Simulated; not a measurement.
## AlNH₅F₃: molecular dynamics (part 2 of 3)

Continued. System: AlNH₅F₃. Method: RKS r2SCAN-D4/def2-SVP. It belongs to a series of runs on one base structure; here: dynamics from the highest image of the converged band.

Geometry of the input (Å):
```
Al -0.5597  -0.6042  0.6715
H  1.2066  -0.9278  0.8884
F  -1.0272  -2.1420  0.2539
F  -0.9296  0.0609  2.1468
H  0.7143  0.8043  -0.8203
N  -0.6089  0.6254  -0.7273
H  1.4642  -0.3265  0.3420
F  1.7996  0.7107  -0.6262
H  -0.9906  0.2860  -1.6121
H  -1.0688  1.5132  -0.5167
```

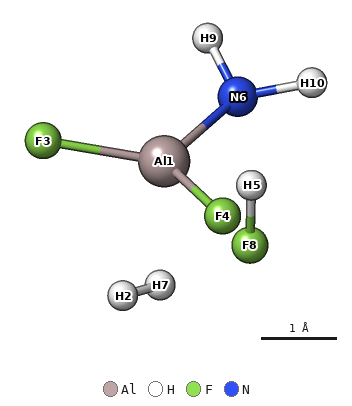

Fig. 1: The geometry at step 153 of the log (ball-and-stick view, seen at a tilt; atoms are numbered from 1 in the order of the input).

**Output, continued**
```
md step   105: t =    52.50 fs  T =    90.9 K  F+E_penalty+E_count = -16309.12593291 eV  E_kin = 0.093975 eV  conserved = -16309.03195783 eV  (29 SCF iters)
md step   106: t =    53.00 fs  T =    85.6 K  F+E_penalty+E_count = -16309.12043456 eV  E_kin = 0.088564 eV  conserved = -16309.03187095 eV  (29 SCF iters)
md step   107: t =    53.50 fs  T =    82.2 K  F+E_penalty+E_count = -16309.11677794 eV  E_kin = 0.084952 eV  conserved = -16309.03182552 eV  (29 SCF iters)
md step   108: t =    54.00 fs  T =    81.1 K  F+E_penalty+E_count = -16309.11568660 eV  E_kin = 0.083862 eV  conserved = -16309.03182495 eV  (29 SCF iters)
md step   109: t =    54.50 fs  T =    82.5 K  F+E_penalty+E_count = -16309.11717810 eV  E_kin = 0.085318 eV  conserved = -16309.03185967 eV  (29 SCF iters)
md step   110: t =    55.00 fs  T =    85.9 K  F+E_penalty+E_count = -16309.12071230 eV  E_kin = 0.088799 eV  conserved = -16309.03191317 eV  (29 SCF iters)
md step   111: t =    55.50 fs  T =    90.4 K  F+E_penalty+E_count = -16309.12544896 eV  E_kin = 0.093479 eV  conserved = -16309.03197033 eV  (29 SCF iters)
md step   112: t =    56.00 fs  T =    95.2 K  F+E_penalty+E_count = -16309.13049175 eV  E_kin = 0.098469 eV  conserved = -16309.03202247 eV  (29 SCF iters)
md step   113: t =    56.50 fs  T =    99.6 K  F+E_penalty+E_count = -16309.13503682 eV  E_kin = 0.102969 eV  conserved = -16309.03206771 eV  (29 SCF iters)
md step   114: t =    57.00 fs  T =   102.8 K  F+E_penalty+E_count = -16309.13841769 eV  E_kin = 0.106312 eV  conserved = -16309.03210588 eV  (28 SCF iters)
md step   115: t =    57.50 fs  T =   104.4 K  F+E_penalty+E_count = -16309.14011980 eV  E_kin = 0.107989 eV  conserved = -16309.03213119 eV  (28 SCF iters)
md step   116: t =    58.00 fs  T =   104.2 K  F+E_penalty+E_count = -16309.13987078 eV  E_kin = 0.107742 eV  conserved = -16309.03212908 eV  (28 SCF iters)
md step   117: t =    58.50 fs  T =   102.3 K  F+E_penalty+E_count = -16309.13784595 eV  E_kin = 0.105762 eV  conserved = -16309.03208400 eV  (29 SCF iters)
md step   118: t =    59.00 fs  T =    99.5 K  F+E_penalty+E_count = -16309.13486587 eV  E_kin = 0.102868 eV  conserved = -16309.03199817 eV  (29 SCF iters)
md step   119: t =    59.50 fs  T =    97.1 K  F+E_penalty+E_count = -16309.13232805 eV  E_kin = 0.100425 eV  conserved = -16309.03190346 eV  (29 SCF iters)
md step   120: t =    60.00 fs  T =    96.6 K  F+E_penalty+E_count = -16309.13171171 eV  E_kin = 0.099862 eV  conserved = -16309.03184945 eV  (29 SCF iters)
md step   121: t =    60.50 fs  T =    98.6 K  F+E_penalty+E_count = -16309.13384083 eV  E_kin = 0.101971 eV  conserved = -16309.03186998 eV  (29 SCF iters)
md step   122: t =    61.00 fs  T =   102.9 K  F+E_penalty+E_count = -16309.13839358 eV  E_kin = 0.106438 eV  conserved = -16309.03195592 eV  (29 SCF iters)
md step   123: t =    61.50 fs  T =   108.3 K  F+E_penalty+E_count = -16309.14403716 eV  E_kin = 0.111974 eV  conserved = -16309.03206275 eV  (29 SCF iters)
md step   124: t =    62.00 fs  T =   113.1 K  F+E_penalty+E_count = -16309.14908222 eV  E_kin = 0.116938 eV  conserved = -16309.03214427 eV  (29 SCF iters)
md step   125: t =    62.50 fs  T =   116.1 K  F+E_penalty+E_count = -16309.15218387 eV  E_kin = 0.120006 eV  conserved = -16309.03217813 eV  (29 SCF iters)
md step   126: t =    63.00 fs  T =   116.6 K  F+E_penalty+E_count = -16309.15270549 eV  E_kin = 0.120537 eV  conserved = -16309.03216808 eV  (29 SCF iters)
md step   127: t =    63.50 fs  T =   114.7 K  F+E_penalty+E_count = -16309.15070369 eV  E_kin = 0.118576 eV  conserved = -16309.03212816 eV  (29 SCF iters)
md step   128: t =    64.00 fs  T =   110.9 K  F+E_penalty+E_count = -16309.14673828 eV  E_kin = 0.114668 eV  conserved = -16309.03207029 eV  (29 SCF iters)
md step   129: t =    64.50 fs  T =   106.1 K  F+E_penalty+E_count = -16309.14169500 eV  E_kin = 0.109694 eV  conserved = -16309.03200079 eV  (29 SCF iters)
md step   130: t =    65.00 fs  T =   101.3 K  F+E_penalty+E_count = -16309.13667175 eV  E_kin = 0.104746 eV  conserved = -16309.03192606 eV  (29 SCF iters)
md step   131: t =    65.50 fs  T =    97.7 K  F+E_penalty+E_count = -16309.13285853 eV  E_kin = 0.101000 eV  conserved = -16309.03185834 eV  (29 SCF iters)
md step   132: t =    66.00 fs  T =    96.2 K  F+E_penalty+E_count = -16309.13132577 eV  E_kin = 0.099508 eV  conserved = -16309.03181787 eV  (29 SCF iters)
md step   133: t =    66.50 fs  T =    97.5 K  F+E_penalty+E_count = -16309.13270055 eV  E_kin = 0.100874 eV  conserved = -16309.03182681 eV  (29 SCF iters)
md step   134: t =    67.00 fs  T =   101.5 K  F+E_penalty+E_count = -16309.13682357 eV  E_kin = 0.104925 eV  conserved = -16309.03189887 eV  (28 SCF iters)
md step   135: t =    67.50 fs  T =   106.9 K  F+E_penalty+E_count = -16309.14255938 eV  E_kin = 0.110534 eV  conserved = -16309.03202577 eV  (29 SCF iters)
md step   136: t =    68.00 fs  T =   112.0 K  F+E_penalty+E_count = -16309.14794641 eV  E_kin = 0.115774 eV  conserved = -16309.03217243 eV  (29 SCF iters)
md step   137: t =    68.50 fs  T =   114.6 K  F+E_penalty+E_count = -16309.15076187 eV  E_kin = 0.118480 eV  conserved = -16309.03228236 eV  (30 SCF iters)
md step   138: t =    69.00 fs  T =   113.2 K  F+E_penalty+E_count = -16309.14939605 eV  E_kin = 0.117097 eV  conserved = -16309.03229879 eV  (30 SCF iters)
md step   139: t =    69.50 fs  T =   107.8 K  F+E_penalty+E_count = -16309.14371035 eV  E_kin = 0.111516 eV  conserved = -16309.03219420 eV  (30 SCF iters)
md step   140: t =    70.00 fs  T =   100.0 K  F+E_penalty+E_count = -16309.13541923 eV  E_kin = 0.103422 eV  conserved = -16309.03199752 eV  (30 SCF iters)
md step   141: t =    70.50 fs  T =    92.7 K  F+E_penalty+E_count = -16309.12760717 eV  E_kin = 0.095812 eV  conserved = -16309.03179494 eV  (30 SCF iters)
md step   142: t =    71.00 fs  T =    88.7 K  F+E_penalty+E_count = -16309.12340177 eV  E_kin = 0.091713 eV  conserved = -16309.03168910 eV  (30 SCF iters)
md step   143: t =    71.50 fs  T =    89.6 K  F+E_penalty+E_count = -16309.12442704 eV  E_kin = 0.092691 eV  conserved = -16309.03173597 eV  (30 SCF iters)
md step   144: t =    72.00 fs  T =    94.8 K  F+E_penalty+E_count = -16309.12996495 eV  E_kin = 0.098057 eV  conserved = -16309.03190818 eV  (30 SCF iters)
md step   145: t =    72.50 fs  T =   101.8 K  F+E_penalty+E_count = -16309.13735538 eV  E_kin = 0.105238 eV  conserved = -16309.03211706 eV  (30 SCF iters)
md step   146: t =    73.00 fs  T =   107.4 K  F+E_penalty+E_count = -16309.14332527 eV  E_kin = 0.111055 eV  conserved = -16309.03227020 eV  (30 SCF iters)
md step   147: t =    73.50 fs  T =   109.4 K  F+E_penalty+E_count = -16309.14541136 eV  E_kin = 0.113095 eV  conserved = -16309.03231600 eV  (30 SCF iters)
md step   148: t =    74.00 fs  T =   106.9 K  F+E_penalty+E_count = -16309.14279250 eV  E_kin = 0.110539 eV  conserved = -16309.03225364 eV  (30 SCF iters)
md step   149: t =    74.50 fs  T =   100.8 K  F+E_penalty+E_count = -16309.13634762 eV  E_kin = 0.104230 eV  conserved = -16309.03211798 eV  (30 SCF iters)
md step   150: t =    75.00 fs  T =    93.0 K  F+E_penalty+E_count = -16309.12813803 eV  E_kin = 0.096179 eV  conserved = -16309.03195948 eV  (30 SCF iters)
md step   151: t =    75.50 fs  T =    85.9 K  F+E_penalty+E_count = -16309.12062217 eV  E_kin = 0.088795 eV  conserved = -16309.03182718 eV  (30 SCF iters)
md step   152: t =    76.00 fs  T =    81.3 K  F+E_penalty+E_count = -16309.11587315 eV  E_kin = 0.084116 eV  conserved = -16309.03175728 eV  (30 SCF iters)
md step   153: t =    76.50 fs  T =    80.5 K  F+E_penalty+E_count = -16309.11499470 eV  E_kin = 0.083229 eV  conserved = -16309.03176575 eV  (27 SCF iters)
md step   154: t =    77.00 fs  T =    83.2 K  F+E_penalty+E_count = -16309.11785808 eV  E_kin = 0.086011 eV  conserved = -16309.03184676 eV  (30 SCF iters)
md step   155: t =    77.50 fs  T =    88.2 K  F+E_penalty+E_count = -16309.12319058 eV  E_kin = 0.091214 eV  conserved = -16309.03197674 eV  (30 SCF iters)
md step   156: t =    78.00 fs  T =    93.6 K  F+E_penalty+E_count = -16309.12895517 eV  E_kin = 0.096834 eV  conserved = -16309.03212138 eV  (30 SCF iters)
md step   157: t =    78.50 fs  T =    97.3 K  F+E_penalty+E_count = -16309.13290870 eV  E_kin = 0.100667 eV  conserved = -16309.03224201 eV  (30 SCF iters)
md step   158: t =    79.00 fs  T =    97.6 K  F+E_penalty+E_count = -16309.13322951 eV  E_kin = 0.100929 eV  conserved = -16309.03230053 eV  (30 SCF iters)
md step   159: t =    79.50 fs  T =    93.7 K  F+E_penalty+E_count = -16309.12911989 eV  E_kin = 0.096853 eV  conserved = -16309.03226730 eV  (30 SCF iters)
md step   160: t =    80.00 fs  T =    86.2 K  F+E_penalty+E_count = -16309.12124645 eV  E_kin = 0.089110 eV  conserved = -16309.03213598 eV  (30 SCF iters)
md step   161: t =    80.50 fs  T =    77.2 K  F+E_penalty+E_count = -16309.11178258 eV  E_kin = 0.079839 eV  conserved = -16309.03194316 eV  (30 SCF iters)
md step   162: t =    81.00 fs  T =    69.6 K  F+E_penalty+E_count = -16309.10378803 eV  E_kin = 0.072017 eV  conserved = -16309.03177096 eV  (31 SCF iters)
md step   163: t =    81.50 fs  T =    66.0 K  F+E_penalty+E_count = -16309.09993091 eV  E_kin = 0.068219 eV  conserved = -16309.03171191 eV  (30 SCF iters)
md step   164: t =    82.00 fs  T =    67.0 K  F+E_penalty+E_count = -16309.10110565 eV  E_kin = 0.069300 eV  conserved = -16309.03180612 eV  (30 SCF iters)
md step   165: t =    82.50 fs  T =    71.4 K  F+E_penalty+E_count = -16309.10585431 eV  E_kin = 0.073849 eV  conserved = -16309.03200545 eV  (30 SCF iters)
md step   166: t =    83.00 fs  T =    76.3 K  F+E_penalty+E_count = -16309.11109665 eV  E_kin = 0.078893 eV  conserved = -16309.03220335 eV  (30 SCF iters)
md step   167: t =    83.50 fs  T =    78.7 K  F+E_penalty+E_count = -16309.11372952 eV  E_kin = 0.081424 eV  conserved = -16309.03230597 eV  (29 SCF iters)
md step   168: t =    84.00 fs  T =    77.2 K  F+E_penalty+E_count = -16309.11206290 eV  E_kin = 0.079780 eV  conserved = -16309.03228240 eV  (29 SCF iters)
md step   169: t =    84.50 fs  T =    71.7 K  F+E_penalty+E_count = -16309.10633405 eV  E_kin = 0.074169 eV  conserved = -16309.03216479 eV  (30 SCF iters)
md step   170: t =    85.00 fs  T =    64.1 K  F+E_penalty+E_count = -16309.09826300 eV  E_kin = 0.066248 eV  conserved = -16309.03201502 eV  (30 SCF iters)
md step   171: t =    85.50 fs  T =    56.3 K  F+E_penalty+E_count = -16309.09012291 eV  E_kin = 0.058233 eV  conserved = -16309.03188956 eV  (30 SCF iters)
md step   172: t =    86.00 fs  T =    50.3 K  F+E_penalty+E_count = -16309.08386118 eV  E_kin = 0.052041 eV  conserved = -16309.03181971 eV  (28 SCF iters)
md step   173: t =    86.50 fs  T =    47.2 K  F+E_penalty+E_count = -16309.08058724 eV  E_kin = 0.048777 eV  conserved = -16309.03181011 eV  (30 SCF iters)
md step   174: t =    87.00 fs  T =    47.0 K  F+E_penalty+E_count = -16309.08047057 eV  E_kin = 0.048622 eV  conserved = -16309.03184874 eV  (30 SCF iters)
md step   175: t =    87.50 fs  T =    49.3 K  F+E_penalty+E_count = -16309.08290962 eV  E_kin = 0.050990 eV  conserved = -16309.03191921 eV  (30 SCF iters)
md step   176: t =    88.00 fs  T =    53.0 K  F+E_penalty+E_count = -16309.08678868 eV  E_kin = 0.054781 eV  conserved = -16309.03200801 eV  (30 SCF iters)
md step   177: t =    88.50 fs  T =    56.7 K  F+E_penalty+E_count = -16309.09071026 eV  E_kin = 0.058607 eV  conserved = -16309.03210326 eV  (29 SCF iters)
md step   178: t =    89.00 fs  T =    59.0 K  F+E_penalty+E_count = -16309.09321314 eV  E_kin = 0.061026 eV  conserved = -16309.03218734 eV  (29 SCF iters)
md step   179: t =    89.50 fs  T =    58.8 K  F+E_penalty+E_count = -16309.09307439 eV  E_kin = 0.060843 eV  conserved = -16309.03223102 eV  (29 SCF iters)
md step   180: t =    90.00 fs  T =    55.7 K  F+E_penalty+E_count = -16309.08976329 eV  E_kin = 0.057563 eV  conserved = -16309.03220049 eV  (29 SCF iters)
md step   181: t =    90.50 fs  T =    50.1 K  F+E_penalty+E_count = -16309.08392295 eV  E_kin = 0.051840 eV  conserved = -16309.03208312 eV  (29 SCF iters)
md step   182: t =    91.00 fs  T =    44.1 K  F+E_penalty+E_count = -16309.07749681 eV  E_kin = 0.045580 eV  conserved = -16309.03191725 eV  (29 SCF iters)
md step   183: t =    91.50 fs  T =    39.9 K  F+E_penalty+E_count = -16309.07309306 eV  E_kin = 0.041303 eV  conserved = -16309.03179017 eV  (29 SCF iters)
md step   184: t =    92.00 fs  T =    39.5 K  F+E_penalty+E_count = -16309.07266339 eV  E_kin = 0.040880 eV  conserved = -16309.03178375 eV  (31 SCF iters)
md step   185: t =    92.50 fs  T =    42.9 K  F+E_penalty+E_count = -16309.07630558 eV  E_kin = 0.044400 eV  conserved = -16309.03190559 eV  (30 SCF iters)
md step   186: t =    93.00 fs  T =    48.4 K  F+E_penalty+E_count = -16309.08215940 eV  E_kin = 0.050080 eV  conserved = -16309.03207941 eV  (29 SCF iters)
md step   187: t =    93.50 fs  T =    53.5 K  F+E_penalty+E_count = -16309.08752762 eV  E_kin = 0.055320 eV  conserved = -16309.03220723 eV  (29 SCF iters)
md step   188: t =    94.00 fs  T =    56.2 K  F+E_penalty+E_count = -16309.09034021 eV  E_kin = 0.058102 eV  conserved = -16309.03223848 eV  (29 SCF iters)
md step   189: t =    94.50 fs  T =    55.9 K  F+E_penalty+E_count = -16309.08995720 eV  E_kin = 0.057771 eV  conserved = -16309.03218587 eV  (29 SCF iters)
md step   190: t =    95.00 fs  T =    53.1 K  F+E_penalty+E_count = -16309.08703964 eV  E_kin = 0.054946 eV  conserved = -16309.03209404 eV  (29 SCF iters)
md step   191: t =    95.50 fs  T =    49.2 K  F+E_penalty+E_count = -16309.08291288 eV  E_kin = 0.050910 eV  conserved = -16309.03200253 eV  (29 SCF iters)
md step   192: t =    96.00 fs  T =    45.5 K  F+E_penalty+E_count = -16309.07896409 eV  E_kin = 0.047034 eV  conserved = -16309.03193032 eV  (27 SCF iters)
md step   193: t =    96.50 fs  T =    43.0 K  F+E_penalty+E_count = -16309.07632292 eV  E_kin = 0.044442 eV  conserved = -16309.03188141 eV  (30 SCF iters)
md step   194: t =    97.00 fs  T =    42.5 K  F+E_penalty+E_count = -16309.07576535 eV  E_kin = 0.043908 eV  conserved = -16309.03185746 eV  (29 SCF iters)
md step   195: t =    97.50 fs  T =    44.3 K  F+E_penalty+E_count = -16309.07766390 eV  E_kin = 0.045798 eV  conserved = -16309.03186566 eV  (30 SCF iters)
md step   196: t =    98.00 fs  T =    48.3 K  F+E_penalty+E_count = -16309.08187109 eV  E_kin = 0.049954 eV  conserved = -16309.03191670 eV  (30 SCF iters)
md step   197: t =    98.50 fs  T =    53.7 K  F+E_penalty+E_count = -16309.08756894 eV  E_kin = 0.055555 eV  conserved = -16309.03201401 eV  (30 SCF iters)
md step   198: t =    99.00 fs  T =    59.1 K  F+E_penalty+E_count = -16309.09324462 eV  E_kin = 0.061104 eV  conserved = -16309.03214038 eV  (30 SCF iters)
md step   199: t =    99.50 fs  T =    62.6 K  F+E_penalty+E_count = -16309.09698576 eV  E_kin = 0.064734 eV  conserved = -16309.03225190 eV  (30 SCF iters)
these checks for a lower state are left out or cut short: starts, cluster_reference, orbital_swaps, neighbouring_geometries, increment
1099 factors; their error is unknown
mean field evaluation 1600: about -16309.1113 eV, gradient 1.6e-3 eV
mean field -16309.05895124 eV, -599.3468617810 hartree, gradient 2.1e-5 eV, S^2 0.000000; 0 other end points of the search recorded, 0 dependent functions left out
the calculation of the forces begins
reference -16309.05896323 eV, -599.3468622214 hartree; 26, 26 occupied and 73, 73 virtual orbitals, 1099 factors
1099 factors; their error is unknown
mean field -16309.05895124 eV, -599.3468617810 hartree, gradient 2.1e-5 eV, S^2 0.000000; 1 other end points of the search recorded, 0 dependent functions left out
the calculation of the forces begins
reference -16309.05896323 eV, -599.3468622214 hartree; 26, 26 occupied and 73, 73 virtual orbitals, 1099 factors
md step   200: t =   100.00 fs  T =    62.7 K  F+E_penalty+E_count = -16309.09716858 eV  E_kin = 0.064879 eV  conserved = -16309.03228998 eV  (28 SCF iters)
```

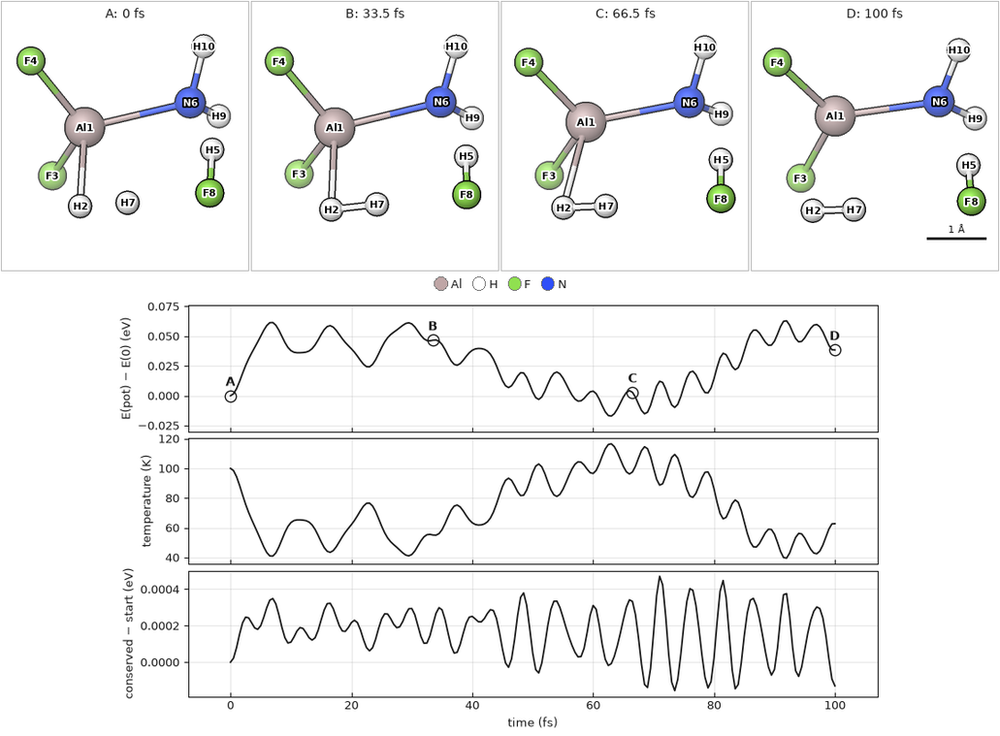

Fig. 2: Frames of the molecular dynamics (ball-and-stick, seen at a tilt) above the curves, on which the letters mark them. The trajectory kept here has 201 frames over 100 fs. The temperature starts at 100 K, ranges from 40 to 117 K and averages 82 K over the second half. The potential energy ends 0.038 eV above its first value. The conserved quantity stays within 0.00063 eV. After an unweighted best fit of the last frame on the first, the root-mean-square displacement is 0.21 Å, and F8 has moved furthest (0.35 Å).

```
Total energy: -16309.09718056 eV, -599.3482666826 hartree
Atom 0 at    -0.800100    -0.572979     0.657930 Å, force     0.696441     0.070900     0.037071 eV/Å
Atom 1 at     1.185349    -1.174703     1.089002 Å, force     0.051839    -0.079946     0.064769 eV/Å
Atom 2 at    -0.949595    -2.180576     0.297413 Å, force    -0.221440    -0.065293     0.036743 eV/Å
Atom 3 at    -0.904770     0.001315     2.212324 Å, force    -0.192746    -0.052835    -0.195696 eV/Å
Atom 4 at     1.085072     0.809020    -0.864035 Å, force    -0.370191    -0.031015     0.074242 eV/Å
Atom 5 at    -0.643839     0.597503    -0.699716 Å, force    -0.002896    -0.206431    -0.397295 eV/Å
Atom 6 at     1.492301    -0.623184     0.651032 Å, force    -0.122320     0.082653    -0.069644 eV/Å
Atom 7 at     2.032513     0.808599    -0.756836 Å, force     0.204635    -0.021117     0.026569 eV/Å
Atom 8 at    -0.898026     0.340314    -1.662465 Å, force     0.034178     0.026385     0.409946 eV/Å
Atom 9 at    -0.939699     1.554696    -0.543570 Å, force    -0.077501     0.276699     0.013295 eV/Å
Dipole moment:    -0.480641     0.236420    -0.326890 e Å
```

**Trajectory as extended XYZ (Å, eV, eV/Å), 20 of the 201 frames kept, from step=0 to step=200**
```
10
Properties=species:S:1:pos:R:3:forces:R:3 step=0 time_fs=0.0 energy=-16309.13557 temperature=100.0
Al   -0.5597   -0.6042    0.6715    0.0117   0.0081  -0.0049
H     1.2066   -0.9278    0.8884   -0.0048  -0.0049   0.0018
F    -1.0272   -2.1420    0.2539   -0.0058  -0.0045   0.0062
F    -0.9296    0.0609    2.1468   -0.0051  -0.0065   0.0053
H     0.7143    0.8043   -0.8203   -0.0069   0.0022  -0.0026
N    -0.6089    0.6254   -0.7273   -0.0069  -0.0074  -0.0014
H     1.4642   -0.3265    0.3420    0.0043   0.0096  -0.0058
F     1.7996    0.7107   -0.6262    0.0043  -0.0019   0.0035
H    -0.9906    0.2860   -1.6121    0.0030   0.0022  -0.0016
H    -1.0688    1.5132   -0.5167    0.0062   0.0031  -0.0004
```

Timing: the r2SCAN-D4/def2-SVP dynamics run behind this (10 atoms in its input) took 4.3 min of wall time on 2 threads of Intel Xeon 6975P-C (Granite Rapids), with a peak memory of 0.17 GiB. Command: `dft run input.yaml --threads 2 --pin off --max-ram 3072MiB --backend cpu --events-out ev --progress --plain --runs-dir out`. The host was shared, and the program was a development build.
